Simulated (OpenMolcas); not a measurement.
# NaBe⁻: relativistic diatomic calculation (part 2 of 2)

The same run, continued: NaBe⁻. Method: SA-CASSCF(4,8)/XMS-CASPT2 + RASSI spin-orbit (X2C scalar, AMFI), ANO-RCC-VTZP (OpenMolcas).

**Output (extracts), continued**
```
++ Dipole transition strengths (spin-free states):
     for osc. strength at least  1.00000000E-05
      From   To        Osc. strength     Einstein coefficients Ax, Ay, Az (sec-1)    Total A (sec-1)
         1   17       1.36465071E-02  1.62342580E+02  5.27595299E+05  0.00000000E+00  5.27757641E+05
         1   18       1.36465125E-02  5.27595652E+05  1.62342231E+02  0.00000000E+00  5.27757994E+05
         1    2       1.63240643E-01  0.00000000E+00  0.00000000E+00  2.24162332E+07  2.24162332E+07
         1   19       2.29835383E-01  2.53966653E+07  1.28798972E+07  0.00000000E+00  3.82765625E+07
         1   20       2.29835399E-01  1.28798990E+07  2.53966706E+07  0.00000000E+00  3.82765695E+07
         1    5       1.82447127E-01  0.00000000E+00  0.00000000E+00  4.68990630E+07  4.68990630E+07
         6   14       4.55035873E-04  2.58185832E-02  1.20708100E+02  0.00000000E+00  1.20733919E+02
         6    8       1.20089364E-02  0.00000000E+00  0.00000000E+00  5.45499949E+05  5.45499949E+05
         6   15       1.09052794E-01  9.59248194E+06  2.58072559E+03  0.00000000E+00  9.59506267E+06
         6   10       6.59902678E-04  0.00000000E+00  0.00000000E+00  6.91314416E+04  6.91314416E+04
         6   11       5.56771956E-02  0.00000000E+00  0.00000000E+00  5.83274695E+06  5.83274695E+06
         6   16       6.37420501E-02  2.54430864E+03  8.72084244E+06  0.00000000E+00  8.72338675E+06
         6   12       3.16871634E-03  0.00000000E+00  0.00000000E+00  6.24703959E+05  6.24703959E+05
         6   13       3.02746841E-01  0.00000000E+00  0.00000000E+00  5.96857377E+07  5.96857377E+07
         7   14       4.55035719E-04  1.20707819E+02  2.58184907E-02  0.00000000E+00  1.20733637E+02
         7    9       1.20089315E-02  0.00000000E+00  0.00000000E+00  5.45499673E+05  5.45499673E+05
         7   15       1.09052777E-01  2.58072590E+03  9.59247940E+06  0.00000000E+00  9.59506013E+06
         7   10       5.56771951E-02  0.00000000E+00  0.00000000E+00  5.83274550E+06  5.83274550E+06
         7   11       6.59902246E-04  0.00000000E+00  0.00000000E+00  6.91313991E+04  6.91313991E+04
         7   16       6.37420473E-02  8.72084129E+06  2.54430781E+03  0.00000000E+00  8.72338560E+06
         7   12       3.02746870E-01  0.00000000E+00  0.00000000E+00  5.96857320E+07  5.96857320E+07
         7   13       3.16871853E-03  0.00000000E+00  0.00000000E+00  6.24704419E+05  6.24704419E+05
        14    8       2.63226944E-02  1.09247791E+03  1.01882017E+06  0.00000000E+00  1.01991265E+06
        14    9       2.63226949E-02  1.01882026E+06  1.09247668E+03  0.00000000E+00  1.01991273E+06
        14   10       1.58549651E-02  1.47551672E+06  2.24768347E+04  0.00000000E+00  1.49799355E+06
        14   11       1.58549632E-02  2.24768103E+04  1.47551679E+06  0.00000000E+00  1.49799360E+06
        14   16       1.81116984E-01  0.00000000E+00  0.00000000E+00  2.26519478E+07  2.26519478E+07
        14   12       1.10383841E-01  1.99160578E+07  2.78411348E+05  0.00000000E+00  2.01944692E+07
        14   13       1.10383859E-01  2.78411405E+05  1.99160636E+07  0.00000000E+00  2.01944750E+07
        17    2       1.49954419E-04  1.15787115E+00  4.53425419E+03  0.00000000E+00  4.53541206E+03
        17   19       1.15956068E-04  0.00000000E+00  0.00000000E+00  5.18384963E+03  5.18384963E+03
        17   20       2.11784766E-04  0.00000000E+00  0.00000000E+00  9.46790136E+03  9.46790136E+03
        17    3       6.16490258E-02  1.65306061E+06  2.35951179E+06  0.00000000E+00  4.01257240E+06
        17    4       6.16837286E-02  2.36349847E+06  1.65585307E+06  0.00000000E+00  4.01935154E+06
        17    5       8.27270819E-02  2.32757212E+03  7.96575109E+06  0.00000000E+00  7.96807866E+06
        18    2       1.49954358E-04  4.53425093E+03  1.15791465E+00  0.00000000E+00  4.53540885E+03
        18   19       2.11784889E-04  0.00000000E+00  0.00000000E+00  9.46790241E+03  9.46790241E+03
        18   20       1.15956132E-04  0.00000000E+00  0.00000000E+00  5.18385228E+03  5.18385228E+03
        18    3       6.16490376E-02  2.35951224E+06  1.65306008E+06  0.00000000E+00  4.01257233E+06
        18    4       6.16837277E-02  1.65585288E+06  2.36349774E+06  0.00000000E+00  4.01935063E+06
        18    5       8.27270477E-02  7.96574641E+06  2.32758917E+03  0.00000000E+00  7.96807400E+06
         8   15       9.75182385E-04  6.79124635E+03  6.86559161E+00  0.00000000E+00  6.79811194E+03
         8   10       7.38303106E-05  0.00000000E+00  0.00000000E+00  9.02079537E+02  9.02079537E+02
         8   11       8.65518755E-03  0.00000000E+00  0.00000000E+00  1.05751563E+05  1.05751563E+05
         8   16       2.09583975E-04  5.02338702E+00  5.14840214E+03  0.00000000E+00  5.15342553E+03
         8   12       5.96350983E-04  0.00000000E+00  0.00000000E+00  3.17895232E+04  3.17895232E+04
         8   13       8.13398448E-02  0.00000000E+00  0.00000000E+00  4.33596246E+06  4.33596246E+06
         9   15       9.75181507E-04  6.86561416E+00  6.79123920E+03  0.00000000E+00  6.79810482E+03
         9   10       8.65518096E-03  0.00000000E+00  0.00000000E+00  1.05751428E+05  1.05751428E+05
         9   11       7.38301538E-05  0.00000000E+00  0.00000000E+00  9.02077887E+02  9.02077887E+02
         9   16       2.09583337E-04  5.14838601E+03  5.02343855E+00  0.00000000E+00  5.15340945E+03
         9   12       8.13398025E-02  0.00000000E+00  0.00000000E+00  4.33595898E+06  4.33595898E+06
         9   13       5.96350575E-04  0.00000000E+00  0.00000000E+00  3.17895070E+04  3.17895070E+04
         2   19       1.62134823E-03  1.51462051E+03  7.68390123E+02  0.00000000E+00  2.28301064E+03
         2   20       1.62134916E-03  7.68391531E+02  1.51462318E+03  0.00000000E+00  2.28301471E+03
         2    5       4.05382383E-02  0.00000000E+00  0.00000000E+00  7.54645693E+05  7.54645693E+05
        19    3       2.93400301E-04  5.57805401E+02  2.13908790E+00  0.00000000E+00  5.59944489E+02
        19    4       2.94364604E-04  2.16025082E+00  5.63323527E+02  0.00000000E+00  5.65483778E+02
        20    3       2.93400209E-04  2.13910352E+00  5.57804629E+02  0.00000000E+00  5.59943733E+02
        20    4       2.94364566E-04  5.63322855E+02  2.16026330E+00  0.00000000E+00  5.65483119E+02
        15   10       7.77181434E-04  8.86699131E+00  5.59509063E+02  0.00000000E+00  5.68376054E+02
        15   11       7.77182116E-04  5.59510486E+02  8.86701063E+00  0.00000000E+00  5.68377497E+02
        15   12       2.83679384E-03  8.61106956E+02  6.07642731E+04  0.00000000E+00  6.16253801E+04
        15   13       2.83679364E-03  6.07642899E+04  8.61108105E+02  0.00000000E+00  6.16253980E+04
        10   16       3.57424905E-04  7.53000339E+02  1.22792268E+01  0.00000000E+00  7.65279566E+02
        10   12       6.34603832E-03  0.00000000E+00  0.00000000E+00  9.19109528E+04  9.19109528E+04
        11   16       3.57424667E-04  1.22792022E+01  7.52999111E+02  0.00000000E+00  7.65278313E+02
        11   13       6.34603822E-03  0.00000000E+00  0.00000000E+00  9.19109574E+04  9.19109574E+04
        16   12       1.74259128E-03  9.42748340E+03  1.34102842E+02  0.00000000E+00  9.56158624E+03
        16   13       1.74259170E-03  1.34103026E+02  9.42749233E+03  0.00000000E+00  9.56159535E+03
        23   21       2.66164174E-04  2.20743717E+01  2.96311031E+00  0.00000000E+00  2.50374820E+01
        23   22       2.66164329E-04  2.96311530E+00  2.20744097E+01  0.00000000E+00  2.50375250E+01
 Electric-quadrupole - electric-quadrupole not included
 Electric-dipole - electric-octupole not included
 Electric-dipole - magnetic-quadrupole not included
   Eigenvalues of complex Hamiltonian:
  (Shifted by EMIN (a.u.) =       -176.8599951661)
 SO State       Relative EMIN(au)   Rel lowest level(eV)    D:o, cm**(-1)      Omega
     1            -0.0000000020        0.0000000000              0.0000         0.0
     2             0.0227817883        0.6199240952           5000.0250         0.0
     3             0.0227818194        0.6199249437           5000.0319         0.0
     4             0.0227896443        0.6201378697           5001.7492         1.0
     5             0.0227896472        0.6201379478           5001.7499         1.0
     6             0.0227975073        0.6203518322           5003.4750         2.0
     7             0.0227975073        0.6203518322           5003.4750         2.0
     8             0.0256633407        0.6983351314           5632.4527         1.0
     9             0.0256633407        0.6983351314           5632.4527         1.0
    10             0.0256633560        0.6983355477           5632.4560         0.0
    11             0.0346937381        0.9440647646           7614.3958         1.0
    12             0.0346937429        0.9440648934           7614.3969         1.0
    13             0.0603814487        1.6430629780          13252.1966         0.0
    14             0.0603814664        1.6430634601          13252.2005         0.0
    15             0.0603898159        1.6432906627          13254.0330         1.0
    16             0.0603898170        1.6432906922          13254.0333         1.0
    17             0.0603981772        1.6435181834          13255.8681         2.0
    18             0.0603981772        1.6435181833          13255.8681         2.0
    19             0.0653750004        1.7789444415          14348.1546         0.0
    20             0.0719950351        1.9590847638          15801.0842         1.0
    21             0.0719950391        1.9590848726          15801.0851         1.0
    22             0.0751195741        2.0441078008          16486.8413         0.0
    23             0.0751195896        2.0441082218          16486.8447         1.0
    24             0.0751195896        2.0441082218          16486.8447         1.0
    25             0.0797018480        2.1687978263          17492.5342         2.0
    26             0.0797271463        2.1694862273          17498.0865         2.0
    27             0.0798848327        2.1737770941          17532.6947         0.0
    28             0.0798848384        2.1737772473          17532.6959         0.0
    29             0.0798904988        2.1739312762          17533.9382         1.0
    30             0.0798905028        2.1739313841          17533.9391         1.0
    31             0.0798963747        2.1740911677          17535.2278         2.0
    32             0.0798964074        2.1740920575          17535.2350         2.0
    33             0.0880537269        2.3960640296          19325.5597         1.0
    34             0.0880537269        2.3960640296          19325.5597         1.0
    35             0.0880537272        2.3960640356          19325.5598         0.0
    36             0.0894454407        2.4339344899          19631.0056         0.0
    37             0.0958917939        2.6093486981          21045.8166         0.0
    38             0.0958917952        2.6093487320          21045.8168         1.0
    39             0.0958917952        2.6093487320          21045.8168         1.0
    40             0.0958917989        2.6093488335          21045.8177         2.0
    41             0.0958917989        2.6093488335          21045.8177         2.0
    42             0.0975972849        2.6557574728          21420.1286         1.0
    43             0.0975972849        2.6557574728          21420.1286         1.0
    44             0.0976000719        2.6558333110          21420.7403         0.0
    45             0.0976000809        2.6558335540          21420.7422         0.0
    46             0.0976028663        2.6559093494          21421.3536         1.0
    47             0.0976028673        2.6559093757          21421.3538         1.0
    48             0.0976056561        2.6559852630          21421.9658         2.0
    49             0.0976056561        2.6559852630          21421.9658
```

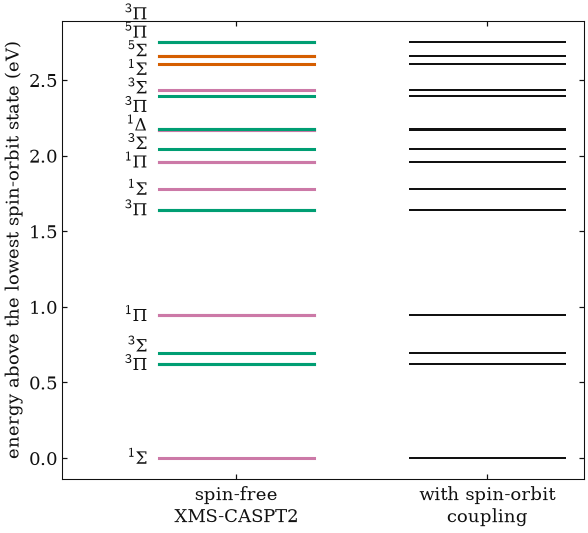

**Figure 1.** States up to 3.5 eV at 3.287 Å, without spin-orbit coupling (left, a colour for each spin multiplicity) and with it (right, where close levels merge). The spin-free states run ¹Σ (0.00 eV), ³Π (0.62 eV), ³Σ (0.70 eV), ¹Π (0.94 eV), ³Π (1.64 eV), ¹Σ (1.78 eV) from the lowest. The lowest spin-orbit levels have |Ω| = 0 (0 cm⁻¹), 0 (5,000 cm⁻¹), 1 (5,002 cm⁻¹), 2 (5,003 cm⁻¹), 1 (5,632 cm⁻¹).

**Key numbers**

- outcome: converged; whether the anion is bound against detachment isn't tested
- lowest spin-free state: ¹Σ
- lowest spin-orbit level: Ω = 0, −176.86000 hartree
- next level: Ω = 0, 5,000 cm⁻¹
- hardware: 1 thread of Arm Neoverse V1, 24 GiB of memory available, shared host
- wall time: 39 s

**Remarks**

Limits: the run doesn't test whether the anion keeps its extra electron; the basis has no added diffuse functions, and states above the detachment threshold, which may include the lowest, are held only by it.
